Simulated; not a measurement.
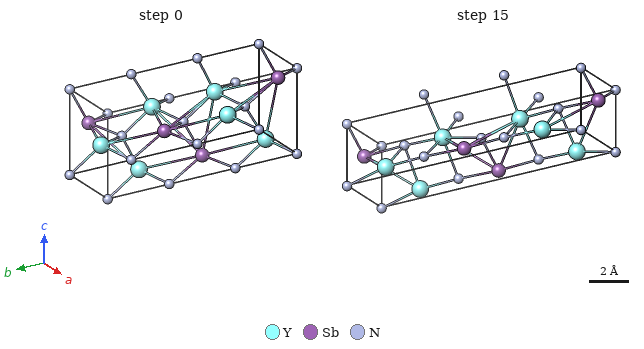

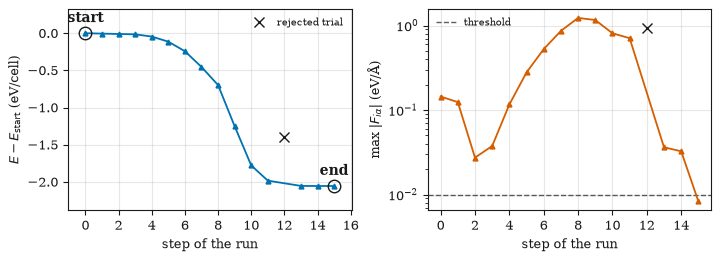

First and last geometry of a relaxation of crystalline Y₂SbN₃ (built on the Cu2GeS3-44 type type), with the history of the run. The picture is a ball-and-stick view of the conventional cell (2 times the calculation's cell), seen from a free direction. Lengths and directions refer to the drawn axes.

Theory: DFT, r2SCAN+rVV10, plane waves, PAW.

The input:
```yaml
crystal:
  lattice:
    - [-1.9050415648, 5.8229564583, 2.4409616808]
    - [1.9050415648, -5.8229564583, 2.4409616808]
    - [1.9050415648, 5.8229564583, -2.4409616808]
  atoms:
    - { symbol: "Y", position: [0.4227314737, 0.2569546748, 0.1657767989] }
    - { symbol: "Y", position: [0.0911778759, 0.2569546748, 0.8342232011] }
    - { symbol: Sb, position: [0.7451885987, 0.2451885987, 0.5] }
    - { symbol: "N", position: [0.3271651858, 0.0018562522, 0.3253089336] }
    - { symbol: "N", position: [0.6765473186, 0.0018562522, 0.6746910664] }
    - { symbol: "N", position: [-0.0038124627, -0.0038124627, 0.0] }
kpoints:
  mp_grid: { grid: [8, 8, 8] }
hamiltonian:
  xc: r2scan
  dispersion: rvv10
scf:
  occupations: { method: fermi_dirac, width: 0.03 }
relax:
  f_tol: 0.01
  cell: {}
  max_steps: 120
output:
  write_density: true
  write_potential: true
  elf: true
  volumetric_format: npy
```

Launched with:
```bash
dft run input.yaml --threads 2 --pin off --max-ram 29491MiB --backend cpu --events-out ev --progress --plain --runs-dir out
```

Q: Read the history and describe the run.

A: The run was cut off at its time limit before the program reported convergence, but its last step already meets the force threshold: the largest component is 0.0083 eV/Å against 0.01 eV/Å. The pressure is within 0.01 GPa of its target. Over 14 accepted moves (15 points after the start) the energy falls by 2.055 eV per cell of the calculation. The largest force component goes from 0.14 to 0.0083 eV/Å. The pressure goes from 1.41 to 0.01 GPa. The line search rejected the trial step at point 12 of the run, counted from 0. The largest moves relative to the cell, 0.58 Å, are those of N4 and N5. N5 goes along +c. Largest moves by element: N 0.58 Å, Y 0.39 Å, Sb 0.36 Å. The volume changes by −18.3 %, with a 3.810 → 3.471 Å (−8.9 %), b 11.646 → 14.396 Å (+23.6 %), c 4.882 → 3.541 Å (−27.5 %). Some distances before and after: Y1–N5 4.151 → 2.434 Å, Y1–Y1 4.882 → 3.541 Å, Y1–Sb3 3.893 → 4.821 Å, Y1–Y1 (another image) 3.810 → 3.471 Å. New near contacts form: Y1–N5 (4.15 → 2.43 Å), Y2–N4 (4.15 → 2.43 Å). Among the angles between lasting bonds that change: Y1–N4–Sb3 115.9° → 176.5°, Y1–N6–Y2 113.2° → 153.2°, Y2–N4–Y2 115.6° → 86.7°. The space group stays Imm2 (No. 44). The run took 12 min on 2 threads of AMD EPYC 7R13 Processor (Zen 3) (shared host), peak memory 0.91 GiB.
